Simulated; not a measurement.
# H3NOSn: molecular dynamics, part 2 of 2

Purpose: to follow the molecule's vibrations and see whether its bonds hold. The start is relaxed first. Runs: 150 steps of 0.5 fs at constant energy, with velocities drawn for 500 K; 150 steps of 0.25 fs at constant energy, with velocities drawn for 400 K. SMILES of the start: [NH2][Sn][OH].

RKS PBE0/def2-SVP.

### 6 Positions and forces

Positions (Å) and forces (eV/Å):

```xyz
6
time_fs=9.5 T=248 dE=0.1304
N    -0.674    0.073   -0.805    0.628   -1.113   -0.533
Sn    0.700   -1.319   -0.114   -0.632    0.162   -0.663
O     1.250   -0.227    1.416    0.211    0.938    0.799
H    -0.960   -0.152   -1.759   -0.312    0.310    0.181
H    -1.173    0.871   -0.439   -0.027    0.246    0.149
H     0.925    0.691    1.377    0.132   -0.544    0.066
6
time_fs=19.0 T=148 dE=0.1827
N    -0.665    0.081   -0.797    0.347   -0.716   -1.182
Sn    0.700   -1.322   -0.115   -0.553    0.021   -0.650
O     1.244   -0.217    1.417    0.089    1.207    0.519
H    -0.919    0.002   -1.790    0.048   -0.128    0.389
H    -1.305    0.750   -0.406   -0.078    0.415    0.647
H     0.975    0.714    1.256    0.148   -0.800    0.278
6
time_fs=28.0 T=256 dE=0.1268
N    -0.649    0.069   -0.813    0.640   -0.674   -0.529
Sn    0.697   -1.324   -0.119    0.016    0.103   -0.096
O     1.252   -0.189    1.448   -0.353    0.766   -0.294
H    -0.982    0.092   -1.779   -0.154    0.014    0.416
H    -1.196    0.622   -0.181   -0.372    0.576    0.184
H     0.966    0.733    1.256    0.223   -0.784    0.319
6
time_fs=37.5 T=204 dE=0.1539
N    -0.619    0.046   -0.823   -0.514    0.072   -0.894
Sn    0.693   -1.326   -0.124    0.591    0.081    0.487
O     1.255   -0.162    1.474   -0.539    0.197   -0.675
H    -1.203    0.157   -1.665    0.514   -0.427    0.404
H    -1.023    0.613   -0.105   -0.262    0.758    0.600
H     0.937    0.761    1.382    0.210   -0.680    0.078
6
time_fs=47.0 T=304 dE=0.1020
N    -0.613    0.050   -0.817   -0.538   -0.615   -1.094
Sn    0.694   -1.327   -0.126    0.455    0.244    0.678
O     1.242   -0.156    1.469   -0.169   -0.336   -0.503
H    -1.332   -0.019   -1.558    0.650    0.076    0.671
H    -0.800    0.780   -0.165   -0.409    0.895    0.375
H     0.900    0.749    1.526    0.012   -0.264   -0.127
6
time_fs=56.0 T=358 dE=0.0740
N    -0.620    0.068   -0.800   -0.569   -1.314   -0.973
Sn    0.697   -1.326   -0.123   -0.036    0.355    0.370
O     1.226   -0.176    1.439    0.376   -0.327    0.022
H    -1.393   -0.182   -1.439    0.607    0.417    0.386
H    -0.706    0.991   -0.435   -0.232    0.844    0.336
H     0.818    0.684    1.575   -0.145    0.024   -0.141
6
time_fs=65.5 T=196 dE=0.1581
N    -0.637    0.084   -0.788   -1.025   -1.591   -0.894
Sn    0.701   -1.323   -0.117   -0.424   -0.143   -0.523
O     1.224   -0.207    1.412    0.802   -0.105    0.608
H    -1.429   -0.219   -1.388    0.793    0.152    0.359
H    -0.675    1.076   -0.758    0.200    1.144    0.387
H     0.665    0.557    1.508   -0.347    0.544    0.063
6
time_fs=75.0 T=109 dE=0.2033
N    -0.671    0.089   -0.791   -0.408   -2.075   -0.294
Sn    0.702   -1.321   -0.116   -0.461   -0.452   -0.876
O     1.243   -0.217    1.417    0.679   -0.077    0.454
H    -1.374   -0.253   -1.473    0.644    0.594    0.459
H    -0.515    1.068   -0.862    0.006    1.134   -0.057
H     0.557    0.441    1.442   -0.461    0.876    0.315
```

On run 1: The temperature starts at 500 K and averages 254 K in the second half, where it ranges from 108 to 375 K; a mean near half the start is what vibrations about a minimum give, since they share energy equally between motion and strain. The total energy strays from its start by at most 0.18 meV/atom, 0.9 % of the mean kinetic energy, so a step of 0.5 fs is short enough over this time. The bonds all hold.

### 7 Run 2

150 steps of 0.25 fs at constant energy, with velocities drawn for 400 K, from the relaxed start. H is given a mass of 10 u.

input.yaml

```yaml
crystal:
  periodic: [false, false, false]
  atoms:
    - { symbol: "N", position_ang: [-0.662875, 0.027338, -0.832187] }
    - { symbol: Sn, position_ang: [0.695661, -1.315367, -0.118634] }
    - { symbol: O, position_ang: [1.274761, -0.215668, 1.453261] }
    - { symbol: H, position_ang: [-1.219649, -0.132822, -1.666392] }
    - { symbol: H, position_ang: [-0.885438, 0.932363, -0.426576] }
    - { symbol: H, position_ang: [0.839641, 0.640056, 1.544427] }
basis:
  gaussian: { orbitals: def2-SVP }
hamiltonian:
  xc: pbe0
md:
  timestep: 0.25
  n_steps: 150
  ensemble: nve
  temperature: 400.0
  initial_velocities: maxwell_boltzmann
  seed: 118877
  masses: [{ species: H, mass: 10.0 }]
scf:
  lower_state_search: "off"
```

The run is started by

```console
> dft run input.yaml --threads 1 --pin off --max-ram 2048MiB --backend cpu --events-out ev --progress --plain --runs-dir out
```

Log (excerpt; [...] marks lines left out):

```text
Warning: RAYON_NUM_THREADS=1 ignored (pool sized by the plan → 1); use --threads N
[...]
Functional definition: PBE0
[...]
838 factors; integrals over basis functions are off by at most 2.4e-4 eV
[...]
mean field -9411.47525304 eV, -345.8653362223 hartree, gradient 4.4e-6 eV, S^2 0.000000; 0 other end points of the search recorded, 0 dependent functions left out
[...]
reference -9411.47527669 eV, -345.8653370914 hartree; 20, 20 occupied and 49, 49 virtual orbitals, 838 factors
md step     0: t =     0.00 fs  T =   400.0 K  F+E_penalty+E_count = -9411.47525304 eV  E_kin = 0.206816 eV  conserved = -9411.26843704 eV  (15 SCF iters)
[...]
md step    19: t =     4.75 fs  T =   217.8 K  F+E_penalty+E_count = -9411.38096320 eV  E_kin = 0.112612 eV  conserved = -9411.26835123 eV  (14 SCF iters)
[...]
md step    38: t =     9.50 fs  T =   215.4 K  F+E_penalty+E_count = -9411.37973879 eV  E_kin = 0.111350 eV  conserved = -9411.26838886 eV  (14 SCF iters)
[...]
md step    57: t =    14.25 fs  T =   160.7 K  F+E_penalty+E_count = -9411.35148622 eV  E_kin = 0.083098 eV  conserved = -9411.26838845 eV  (14 SCF iters)
[...]
md step    74: t =    18.50 fs  T =   110.0 K  F+E_penalty+E_count = -9411.32521864 eV  E_kin = 0.056870 eV  conserved = -9411.26834909 eV  (13 SCF iters)
md step    75: t =    18.75 fs  T =   120.0 K  F+E_penalty+E_count = -9411.33038955 eV  E_kin = 0.062033 eV  conserved = -9411.26835620 eV  (13 SCF iters)
```

### 8 The log goes on: dynamics from the start

Output, continued (excerpt; [...] marks lines left out):

```text
md step    76: t =    19.00 fs  T =   130.8 K  F+E_penalty+E_count = -9411.33601753 eV  E_kin = 0.067654 eV  conserved = -9411.26836384 eV  (13 SCF iters)
[...]
md step    94: t =    23.50 fs  T =   246.9 K  F+E_penalty+E_count = -9411.39606376 eV  E_kin = 0.127651 eV  conserved = -9411.26841238 eV  (14 SCF iters)
[...]
md step   112: t =    28.00 fs  T =   160.9 K  F+E_penalty+E_count = -9411.35154242 eV  E_kin = 0.083189 eV  conserved = -9411.26835317 eV  (14 SCF iters)
[...]
md step   130: t =    32.50 fs  T =   236.7 K  F+E_penalty+E_count = -9411.39080655 eV  E_kin = 0.122401 eV  conserved = -9411.26840523 eV  (15 SCF iters)
[...]
md step   148: t =    37.00 fs  T =   152.5 K  F+E_penalty+E_count = -9411.34720931 eV  E_kin = 0.078834 eV  conserved = -9411.26837491 eV  (14 SCF iters)
[...]
md step   149: t =    37.25 fs  T =   142.9 K  F+E_penalty+E_count = -9411.34227694 eV  E_kin = 0.073908 eV  conserved = -9411.26836885 eV  (14 SCF iters)
[...]
md step   150: t =    37.50 fs  T =   133.9 K  F+E_penalty+E_count = -9411.33758988 eV  E_kin = 0.069227 eV  conserved = -9411.26836301 eV  (14 SCF iters)
Total energy: -9411.33761305 eV, -345.8602780459 hartree
Atom 0 at    -0.631950     0.087704    -0.850838 Å, force     0.879472     0.447701     1.705331 eV/Å
Atom 1 at     0.697508    -1.317608    -0.106146 Å, force    -0.516044    -0.399221    -1.137027 eV/Å
Atom 2 at     1.293499    -0.202621     1.384023 Å, force     1.191767    -0.890116     0.655450 eV/Å
Atom 3 at    -1.179906    -0.142001    -1.647647 Å, force    -0.772546     0.076353    -0.762115 eV/Å
Atom 4 at    -0.916559     0.960153    -0.356183 Å, force     0.145226    -0.908404    -0.787163 eV/Å
Atom 5 at     0.735792     0.542624     1.443941 Å, force    -0.927876     1.673687     0.325523 eV/Å
Dipole moment:    -0.386540     0.088460    -0.232119 e Å
Checks for a lower state left out: stability, starts, cluster_reference, orbital_swaps, neighbouring_geometries, increment
```

Wall time 4.4 min (1 thread of Arm Neoverse V1, shared host); peak memory 0.12 GiB.

### 9 What the atoms did

The trajectory, every 6 steps (energies from step 0):

| time (fs) | T (K) | potential energy change (meV/atom) | total energy change (meV/atom) |
| --- | --- | --- | --- |
| 0.0 | 400 | 0.0 | 0.00 |
| 1.5 | 371 | 2.5 | 0.00 |
| 3.0 | 302 | 8.5 | 0.01 |
| 4.5 | 228 | 14.8 | 0.01 |
| 6.0 | 182 | 18.8 | 0.02 |
| 7.5 | 177 | 19.2 | 0.01 |
| 9.0 | 204 | 16.9 | 0.01 |
| 10.5 | 234 | 14.3 | 0.00 |
| 12.0 | 235 | 14.2 | 0.00 |
| 13.5 | 193 | 17.8 | 0.00 |
| 15.0 | 127 | 23.5 | 0.01 |
| 16.5 | 82 | 27.4 | 0.02 |
| 18.0 | 94 | 26.4 | 0.02 |
| 19.5 | 154 | 21.2 | 0.01 |
| 21.0 | 221 | 15.4 | 0.00 |
| 22.5 | 252 | 12.8 | 0.00 |
| 24.0 | 238 | 13.9 | 0.01 |
| 25.5 | 201 | 17.2 | 0.01 |
| 27.0 | 169 | 20.0 | 0.01 |
| 28.5 | 162 | 20.5 | 0.01 |
| 30.0 | 183 | 18.7 | 0.01 |
| 31.5 | 218 | 15.7 | 0.01 |
| 33.0 | 242 | 13.6 | 0.00 |
| 34.5 | 235 | 14.2 | 0.00 |
| 36.0 | 192 | 18.0 | 0.01 |
| 37.5 | 134 | 22.9 | 0.01 |

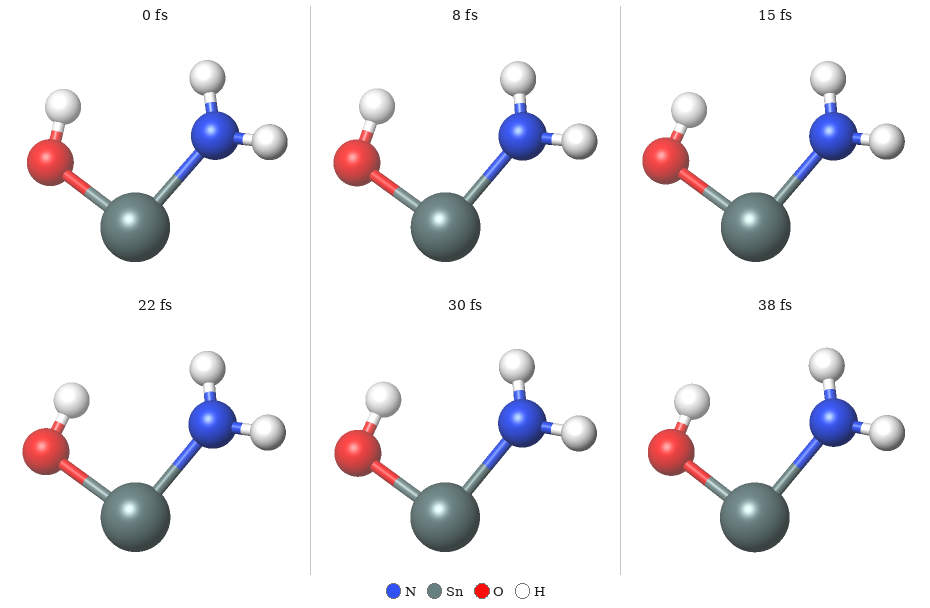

The system at six times, viewed from a chosen angle. Sticks join atoms within a bonding distance in each frame.

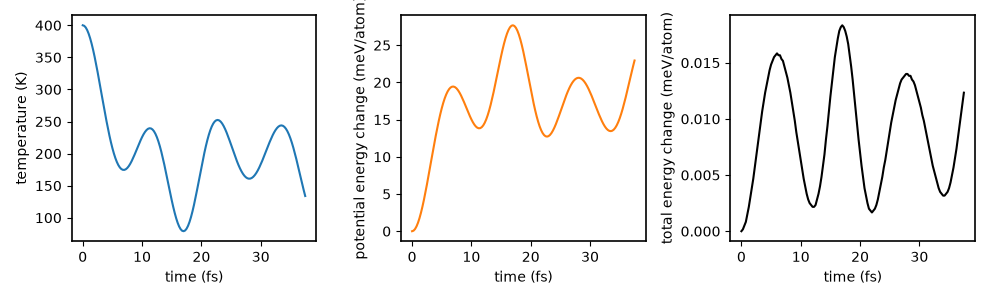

Traces against time; each panel has its own scale.

### 10 Positions and forces

Positions (Å) and forces (eV/Å):

```xyz
6
time_fs=4.8 T=218 dE=0.0943
N    -0.634    0.025   -0.815   -1.176   -0.204   -1.624
Sn    0.692   -1.314   -0.121    0.552   -0.269    0.466
O     1.309   -0.219    1.474   -1.182    1.455   -0.289
H    -1.223   -0.127   -1.670    0.832    0.036    1.073
H    -0.891    0.916   -0.431   -0.040    0.574    0.380
H     0.799    0.648    1.519    1.015   -1.592   -0.006
6
time_fs=9.5 T=215 dE=0.0955
N    -0.621    0.020   -0.819   -1.092    0.460   -0.967
Sn    0.689   -1.314   -0.122    0.894   -0.332    0.820
O     1.328   -0.205    1.490   -1.242    0.818   -0.760
H    -1.210   -0.122   -1.653    0.457   -0.159    0.438
H    -0.897    0.910   -0.428    0.090    0.303    0.309
H     0.779    0.626    1.494    0.893   -1.090    0.160
6
time_fs=14.0 T=172 dE=0.1180
N    -0.624    0.021   -0.836    0.160    1.026    1.065
Sn    0.688   -1.314   -0.122    0.905   -0.162    0.918
O     1.332   -0.183    1.497   -0.076   -1.279   -1.014
H    -1.190   -0.120   -1.631   -0.774   -0.432   -1.274
H    -0.901    0.910   -0.419    0.184   -0.083    0.077
H     0.775    0.585    1.473   -0.400    0.930    0.227
6
time_fs=18.8 T=120 dE=0.1449
N    -0.625    0.037   -0.840    0.627    0.493    1.222
Sn    0.688   -1.314   -0.120    0.753   -0.022    0.785
O     1.335   -0.175    1.490    0.540   -2.091   -0.976
H    -1.184   -0.126   -1.631   -0.917   -0.370   -1.374
H    -0.901    0.910   -0.408    0.025    0.205    0.111
H     0.764    0.561    1.456   -1.028    1.784    0.232
6
time_fs=23.5 T=247 dE=0.0792
N    -0.618    0.060   -0.828   -0.284   -0.697   -0.824
Sn    0.689   -1.314   -0.117    0.547   -0.092    0.444
O     1.343   -0.193    1.471   -0.830    0.016   -0.733
H    -1.195   -0.139   -1.657    0.320    0.174    0.525
H    -0.902    0.915   -0.394   -0.223    0.720    0.274
H     0.735    0.569    1.444    0.470   -0.121    0.313
6
time_fs=28.0 T=161 dE=0.1237
N    -0.615    0.073   -0.825   -0.764   -0.638   -1.261
Sn    0.692   -1.315   -0.113    0.261   -0.266   -0.053
O     1.341   -0.210    1.443   -1.473    1.393   -0.233
H    -1.201   -0.149   -1.674    0.789    0.497    1.326
H    -0.906    0.933   -0.376   -0.129    0.212   -0.065
H     0.715    0.577    1.438    1.317   -1.198    0.286
6
time_fs=32.8 T=240 dE=0.0828
N    -0.622    0.079   -0.840   -0.272    0.253    0.180
Sn    0.695   -1.316   -0.109   -0.136   -0.394   -0.651
O     1.321   -0.212    1.411   -0.622    0.969    0.342
H    -1.192   -0.150   -1.667    0.200    0.400    0.584
H    -0.912    0.954   -0.359    0.139   -0.792   -0.682
H     0.719    0.563    1.438    0.691   -0.435    0.228
6
time_fs=37.5 T=134 dE=0.1377
N    -0.632    0.088   -0.851    0.879    0.448    1.705
Sn    0.698   -1.318   -0.106   -0.516   -0.399   -1.137
O     1.294   -0.203    1.384    1.192   -0.890    0.655
H    -1.180   -0.142   -1.648   -0.772    0.076   -0.762
H    -0.917    0.960   -0.356    0.145   -0.908   -0.787
H     0.736    0.543    1.444   -0.928    1.674    0.326
```

On run 2: The temperature starts at 400 K and averages 202 K in the second half, where it ranges from 120 to 252 K. About half is expected from a start at a minimum: kinetic energy passes into potential energy until both shares match. The total energy strays from its start by at most 0.02 meV/atom, 0.1 % of the mean kinetic energy, which is good for a step of 0.25 fs. No bond forms or breaks.

### 11 Summary of results

What follows sums up all 2 parts.

```
                                 quantity                                    value
                  relaxation of the start                 11 moves, 0.995 eV lower
                            run 1: length                      150 steps of 0.5 fs
  run 1: temperature, first and last step                            500 and 109 K
          run 1: temperature, second half            mean 254 K, from 108 to 375 K
     run 1: potential energy, second half  +21 meV/atom from this run's first step
run 1: largest change of the total energy                            0.18 meV/atom
            run 1: bonds formed or broken                                        0
                            run 2: length                     150 steps of 0.25 fs
  run 2: temperature, first and last step                            400 and 134 K
          run 2: temperature, second half            mean 202 K, from 120 to 252 K
     run 2: potential energy, second half  +17 meV/atom from this run's first step
run 2: largest change of the total energy                            0.02 meV/atom
            run 2: bonds formed or broken                                        0
```

What this shows: Mean temperatures of the second halves: 254 K, 202 K. No bond formed or broke in any run. A run of 38 fs with 6 atoms shows the motion but fixes no equilibrium value.
